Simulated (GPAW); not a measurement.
# What passes: one Au atom in a Si chain

The transmission of one Au atom in a Si chain, at zero bias (RPBE in GPAW, DZP basis). The grey steps count the channels that the perfect lead has open at each energy, the most that could pass. The atoms stand where they were built, without relaxation. Spin–orbit coupling is left out. Both spins are treated alike.

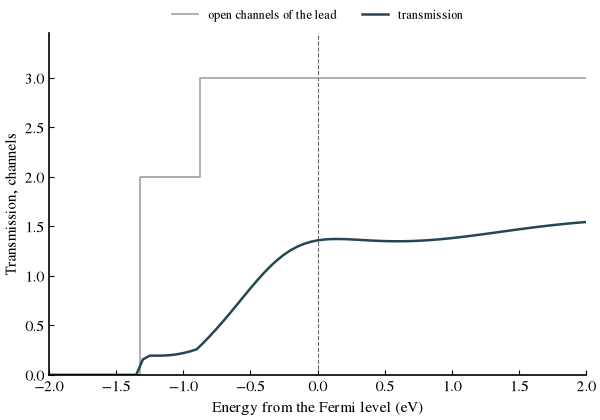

At the Fermi level the lead offers three channels for each spin, of which 1.36 get through. That makes a conductance of 1.36 G₀ (G₀ = 2e²/h). The leads are straight, evenly spaced chains, which a free chain of such atoms needn't be.

Unless a measurement is named, the values are calculated.

Measured cost: 53 s on 1 thread of Arm Neoverse N1, shared host (GPAW, transmission, RPBE, LCAO, Si10Au, 11 atoms, k-mesh 1×1×3, basis dzp, transverse mesh 1×1).
